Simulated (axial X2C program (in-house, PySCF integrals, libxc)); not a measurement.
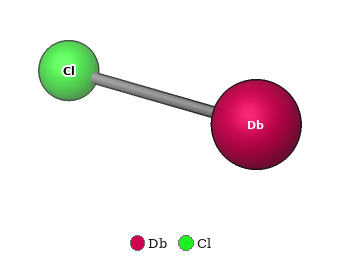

The molecule at the reference distance of 2.342 Å.

Run report: DbCl, relativistic diatomic calculation

- system: DbCl, single determinant with Ω = 1 (not the lowest found). The distance is the PBE0 minimum at charge 0.
- method: expectation values, HF and Kohn-Sham, two-component X2C with atomic mean-field Coulomb and Gaunt terms, Db dyall-cv3z, Cl dyall-av3z (cores contracted) (axial X2C program (in-house, PySCF integrals, libxc))

Input file:
```
{"zs": [105, 17], "q": 0, "bas": ["dyall-cv3z", "dyall-av3z"], "r0": 2.48, "levels": ["PBE0", "HF", "B3LYP", "BHandHLYP", "r2SCAN"], "nst": 3}
```

The line is the task of a batch: nuclear charges, charge, bases, the levels to run, a first guess of the distance and further settings. This report covers the levels named above. The log is that of the reference distance, started from orbitals converged before.

Launched within a batch (the task file carries these settings):
```bash
python <driver script> task.json out
```

Output:
```
two-component X2C + atomic mean field  PBE0
basis functions 284  fitting functions 1262  grid points 5082
iter        total energy     max residual
   1     -40104.669998780     9.03e-05
   2     -40104.669998781     2.26e-06
converged
one-electron -54899.86183206  Coulomb 15100.18570081  exact exchange -161.54992547  xc functional -497.45370628  nuclear repulsion 403.32251131  atomic mean-field constant -49.31274710
```

Expectation values by level of theory:

```csv
quantity,PBE0,HF,B3LYP,BHandHLYP,r2SCAN
effective field for an electron dipole moment (GV/cm),352,730,242,453,369
field gradient at the first nucleus (a.u.),−1.18,−8.52,0.852,−3.19,−1.84
field gradient at the second nucleus (a.u.),0.560,0.507,0.579,0.569,0.510
"A∥/gI, first nucleus (MHz)",−166,7550,−612,677,1230
"A∥/gI, second nucleus (MHz)",−28.9,−12.5,−27.1,−26.8,−36.4
```

Each column comes from one determinant with 2 or more unpaired spinors, which can mix states, in a basis with contracted cores. The levels disagree widely: the effective field runs from 242 to 730 GV/cm, A∥/gI at the first nucleus runs from −612 to 7550 MHz, A∥/gI at the second nucleus runs from −36.4 to −12.5 MHz and the field gradient at the first nucleus runs from −8.52 to 0.852 a.u. They may not all have settled in the same state, and these values aren't reliable properties of the molecule.

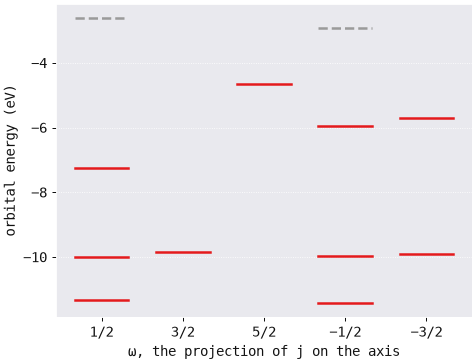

Orbital energies (PBE0) near the frontier at 2.34 Å, filled (solid) and empty (dashed). The highest filled spinor (5/2; 98 % Db d) lies at −4.65 eV, the lowest empty one (−1/2; 74 % Db d, 14 % Db p) at −2.94 eV.

Key numbers:

| quantity | value |
| --- | --- |
| outcome | converged; the levels of theory disagree widely |
| hardware | 1 thread of Arm Neoverse V1, 24 GiB of memory available, shared host |
| wall time | 11 s |
| peak memory | 0.56 GiB |
